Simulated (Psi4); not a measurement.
# C3H5 (cyclopropyl) at UPBE50/pcSseg-1 (density fitting)

What is the energy change on altering one bond length of C3H5 (cyclopropyl) at UPBE50/pcSseg-1 (density fitting)? The job is set up through a Python script.

The results are computed with Psi4 1.11.

2 further runs of the same task are left out: 2 set aside as unsound or not needed.

### Step 1. The molecule

C3H5: 8 atoms, total charge 0, spin state doublet. As SMILES, `[CH]1CC1`. Geometry: relaxed at PBE0-D4/def2-TZVP (4 decimals).

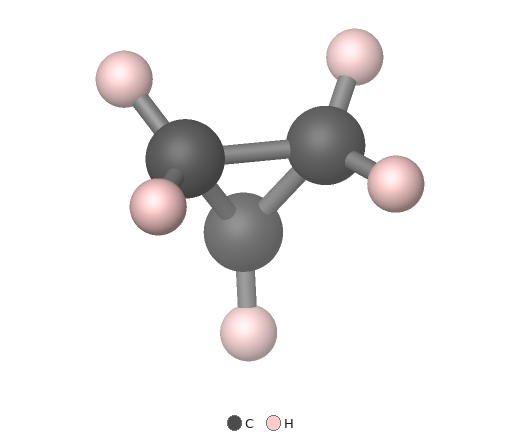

The structure, seen from a chosen angle (carbon dark grey, hydrogen pink).

### Step 2. Energy and forces at UPBE50/pcSseg-1 (density fitting)

c3h5.sdf reads:

```

     RDKit          3D

  8  8  0  0  0  0  0  0  0  0999 V2000
   -0.9224   -0.2373   -0.2089 C   0  0  0  0  0  3  0  0  0  0  0  0
    0.0374    0.7589    0.2544 C   0  0  0  0  0  0  0  0  0  0  0  0
    0.4436   -0.6912    0.0287 C   0  0  0  0  0  0  0  0  0  0  0  0
   -1.5705   -0.2847   -1.0706 H   0  0  0  0  0  0  0  0  0  0  0  0
    0.3886    1.5186   -0.4390 H   0  0  0  0  0  0  0  0  0  0  0  0
   -0.0137    1.0975    1.2856 H   0  0  0  0  0  0  0  0  0  0  0  0
    0.6532   -1.2838    0.9150 H   0  0  0  0  0  0  0  0  0  0  0  0
    1.0759   -0.9352   -0.8209 H   0  0  0  0  0  0  0  0  0  0  0  0
  2  1  1  0
  3  2  1  0
  3  1  1  0
  4  1  1  0
  5  2  1  0
  6  2  1  0
  7  3  1  0
  8  3  1  0
M  RAD  1   1   2
M  END
$$$$
```

c3h5.py reads:

```python
import psi4
from rdkit import Chem

psi4.set_memory(1600000000)
psi4.set_num_threads(1)
psi4.set_output_file('c3h5.out', False)

rd = Chem.SDMolSupplier('c3h5.sdf', removeHs=False, sanitize=False)[0]
xyz = rd.GetConformer().GetPositions()
atoms = '\n'.join(f'{a.GetSymbol()} {x:.4f} {y:.4f} {z:.4f}' for a, (x, y, z) in zip(rd.GetAtoms(), xyz))
m = psi4.geometry('0 2\n' + atoms + '')

options = {'basis': 'pcSseg-1', 'reference': 'uks', 'scf_type': 'disk_df'}
psi4.set_options(options)

result = psi4.gradient('pbe50')
print('gradient / Eh bohr^-1')
print(result.np.round(6))
for k, v in sorted(psi4.core.scalar_variables().items()):
    print(f'{k:45s} {v:18.10f}')
```

The run is started by

```sh
$ python c3h5.py
```

c3h5.out:

```text
[...]
  Running in c1 symmetry.
[...]
  Nuclear repulsion =   69.463268010834852
[...]
  Multiplicity = 2
[...]
  Nalpha       = 12
  Nbeta        = 11
[...]
    Number of basis functions: 76
[...]
   @DF-UKS iter   1:  -116.90642780094394   -2.18397e-01   7.40811e-03 DIIS/ADIIS
[...]
   @DF-UKS iter  12:  -117.07685104021472   -7.37543e-12   8.19829e-09 DIIS
[...]
   @S^2 Observed:                7.547828299E-01
[...]
    Orbital Energies [Eh]
    ---------------------
    Alpha Occupied:
       1A    -10.581952     2A    -10.566907     3A    -10.566532
       4A     -0.996274     5A     -0.706658     6A     -0.683970
       7A     -0.574968     8A     -0.549047     9A     -0.440124
      10A     -0.384273    11A     -0.375667    12A     -0.285069
    Alpha Virtual:
      13A      0.099785    14A      0.110810    15A      0.133492
      16A      0.149079    17A      0.187702    18A      0.198055
      19A      0.268162    20A      0.269870    21A      0.362834
      22A      0.450857    23A      0.453440    24A      0.470128
      25A      0.540041    26A      0.618477    27A      0.621548
[...]
  @DF-UKS Final Energy:  -117.07685104021472
   => Energetics <=
    Nuclear Repulsion Energy =             69.4632680108348524
    One-Electron Energy =                -293.4077730465176046
    Two-Electron Energy =                 116.2118927113794484
    DFT Exchange-Correlation Energy =      -9.3442387159114055
    Empirical Dispersion Energy =           0.0000000000000000
    VV10 Nonlocal Energy =                  0.0000000000000000
    Total Energy =                       -117.0768510402147200
[...]
 Multipole Moments:
 ------------------------------------------------------------------------------------
     Multipole            Electronic (a.u.)      Nuclear  (a.u.)        Total (a.u.)
 ------------------------------------------------------------------------------------
 L = 1.  Multiply by 2.5417464519 to convert [e a0] to [Debye]
 Dipole X            :         -0.8747447            1.0437109            0.1689661
 Dipole Y            :         -0.2528416            0.3248867            0.0720451
 Dipole Z            :          0.0499208           -0.2085229           -0.1586021
 Magnitude           :                                                    0.2426823
[...]
  -Total Gradient:
     Atom            X                  Y                   Z
    ------   -----------------  -----------------  -----------------
       1       -0.003075516945    -0.000636971703    -0.001352566540
       2       -0.000403735892     0.004894045565     0.001440717935
       3        0.002314761768    -0.004617232485    -0.000063753765
       4       -0.001233529407    -0.000191016622    -0.000991209415
       5        0.000458241965     0.001469954078    -0.001218060899
       6        0.000275692977     0.000519855644     0.001953527216
       7        0.000645615162    -0.000832909592     0.001748391849
       8        0.001018732483    -0.000605590086    -0.001517500781
[...]
```

On the terminal:

```text
gradient / Eh bohr^-1
[[-3.076e-03 -6.370e-04 -1.353e-03]
 [-4.040e-04  4.894e-03  1.441e-03]
 [ 2.315e-03 -4.617e-03 -6.400e-05]
 [-1.234e-03 -1.910e-04 -9.910e-04]
 [ 4.580e-04  1.470e-03 -1.218e-03]
 [ 2.760e-04  5.200e-04  1.954e-03]
 [ 6.460e-04 -8.330e-04  1.748e-03]
 [ 1.019e-03 -6.060e-04 -1.518e-03]]
CURRENT ENERGY                                   -117.0768510402
CURRENT REFERENCE ENERGY                         -117.0768510402
DD SOLVATION ENERGY                                 0.0000000000
DFT FUNCTIONAL TOTAL ENERGY                      -117.0768510402
DFT TOTAL ENERGY                                 -117.0768510402
DFT VV10 ENERGY                                     0.0000000000
DFT XC ENERGY                                      -9.3442387159
GRID ELECTRONS ALPHA                               12.0000060977
GRID ELECTRONS BETA                                11.0000048994
GRID ELECTRONS TOTAL                               23.0000109971
NUCLEAR REPULSION ENERGY                           69.4632680108
ONE-ELECTRON ENERGY                              -293.4077730465
PCM POLARIZATION ENERGY                             0.0000000000
PE ENERGY                                           0.0000000000
SCF ITERATION ENERGY                             -117.0768510402
SCF ITERATIONS                                     12.0000000000
SCF TOTAL ENERGY                                 -117.0768510402
TWO-ELECTRON ENERGY                               116.2118927114
XC GRID RADIAL POINTS                              75.0000000000
XC GRID SPHERICAL POINTS                          302.0000000000
XC GRID TOTAL POINTS                           172730.0000000000
```

Run time: 18 s. Hardware: 1 thread of Intel Xeon Platinum 8259CL at 2.50GHz (Skylake/Cascade Lake), shared host; peak memory 0.59 GiB.

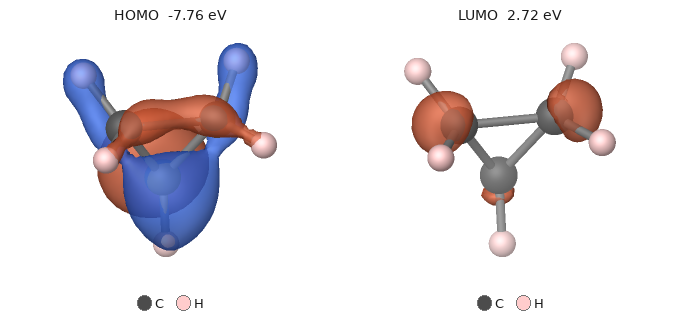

Frontier orbitals of this run (spin up), surfaces at ±0.2 Å^-3/2.

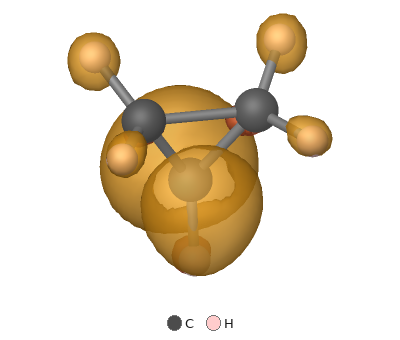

Spin density, surfaces at ±0.03 e/Å³.

### Step 3. The distorted shape at the same level

c3h5.py reads:

```python
import psi4

psi4.set_memory(1600000000)
psi4.set_num_threads(1)
psi4.core.set_output_file('c3h5.out', False)

geom = psi4.geometry("""
0 2
C     -1.49815408    -0.43051930    -0.06911106
C      0.31560505     1.45202587     0.80639905
C      1.08321180    -1.28826598     0.37988786
H     -2.96781488    -0.53800503    -2.02314079
H      0.97927686     2.88765081    -0.50393705
H      0.21904004     2.09188714     2.75508463
H      1.47929840    -2.40811768     2.05475213
H      2.27808563    -1.74935916    -1.22562345
units au
""")

psi4.set_options({
    'basis': 'pcSseg-1',
    'reference': 'uks',
    'scf_type': 'disk_df',
})

E, wfn = psi4.gradient('pbe50', return_wfn=True)
print('gradient / Eh bohr^-1')
print(E.np.round(6))
print(f'energy = {wfn.energy():.10f} Eh')
```

The run is started by

```sh
$ python c3h5.py
```

c3h5.out, shortened:

```text
[...]
  Running in c1 symmetry.
[...]
  Nuclear repulsion =   68.724656862931724
[...]
  Multiplicity = 2
[...]
  Nalpha       = 12
  Nbeta        = 11
[...]
    Number of basis functions: 76
[...]
   @DF-UKS iter   1:  -116.87279044239168   -2.53615e-01   7.57789e-03 DIIS/ADIIS
[...]
   @DF-UKS iter  13:  -117.05447919991403   -4.17799e-12   7.39981e-09 DIIS
[...]
   @S^2 Observed:                7.551324233E-01
[...]
  @DF-UKS Final Energy:  -117.05447919991403
   => Energetics <=
    Nuclear Repulsion Energy =             68.7246568629317238
    One-Electron Energy =                -291.9548122060331252
    Two-Electron Energy =                 115.4844568315830031
    DFT Exchange-Correlation Energy =      -9.3087806883956361
    Empirical Dispersion Energy =           0.0000000000000000
    VV10 Nonlocal Energy =                  0.0000000000000000
    Total Energy =                       -117.0544791999140273
[...]
 Multipole Moments:
 ------------------------------------------------------------------------------------
     Multipole            Electronic (a.u.)      Nuclear  (a.u.)        Total (a.u.)
 ------------------------------------------------------------------------------------
 L = 1.  Multiply by 2.5417464519 to convert [e a0] to [Debye]
 Dipole X            :         -0.7226050            0.9371241            0.2145190
 Dipole Y            :         -0.2348394            0.3170916            0.0822522
 Dipole Z            :          0.2080402           -0.3502384           -0.1421982
 Magnitude           :                                                    0.2701928
[...]
  -Total Gradient:
     Atom            X                  Y                   Z
    ------   -----------------  -----------------  -----------------
       1        0.049620593015     0.004082976707     0.063151053847
       2        0.000517538538     0.002961019989     0.003423717466
       3        0.002279843775    -0.003136167489     0.002450344470
       4       -0.055244264511    -0.004631103603    -0.069656865165
       5        0.000029890053     0.001671403090    -0.001395975403
       6        0.000938427273     0.000329337833     0.001951487093
       7        0.001117132902    -0.000340670457     0.001852636713
       8        0.000739558736    -0.000936868796    -0.001778288850
[...]
```

On the terminal:

```text
gradient / Eh bohr^-1
[[ 4.9621e-02  4.0830e-03  6.3151e-02]
 [ 5.1800e-04  2.9610e-03  3.4240e-03]
 [ 2.2800e-03 -3.1360e-03  2.4500e-03]
 [-5.5244e-02 -4.6310e-03 -6.9657e-02]
 [ 3.0000e-05  1.6710e-03 -1.3960e-03]
 [ 9.3800e-04  3.2900e-04  1.9510e-03]
 [ 1.1170e-03 -3.4100e-04  1.8530e-03]
 [ 7.4000e-04 -9.3700e-04 -1.7780e-03]]
energy = -117.0544791999 Eh
```

Wall time 20 s (1 thread of Intel Xeon Platinum 8259CL at 2.50GHz (Skylake/Cascade Lake), shared host); peak memory 0.56 GiB.

### Step 4. Results

At UPBE50/pcSseg-1 (density fitting):

| quantity | value |
| --- | --- |
| first shape: total energy | -117.07685 Eh |
| first shape: dipole moment | 0.62 D |
| first shape: HOMO energy (highest over α and β) | -7.76 eV |
| first shape: LUMO energy (lowest over α and β) | -0.15 eV |
| first shape: ⟨S²⟩ | 0.755 |
| first shape: largest force on an atom | 0.266 eV/Å |
| distorted shape: total energy | -117.05448 Eh |
| distorted shape: dipole moment | 0.69 D |
| distorted shape: HOMO energy (highest over α and β) | -7.74 eV |
| distorted shape: LUMO energy (lowest over α and β) | -0.17 eV |
| distorted shape: ⟨S²⟩ | 0.755 |
| distorted shape: largest force on an atom | 4.578 eV/Å |
| energy change with the C1–H4 bond stretched from 1.079 to 1.295 Å | 0.609 eV |

**Reading.** With the C1–H4 bond stretched from 1.079 to 1.295 Å the energy rises by 0.61 eV (58.7 kJ/mol). The first shape isn't relaxed at this level, so the change isn't measured from a minimum. The largest force (first shape) is 0.27 eV/Å: the shape isn't a stationary point for this species at this level.
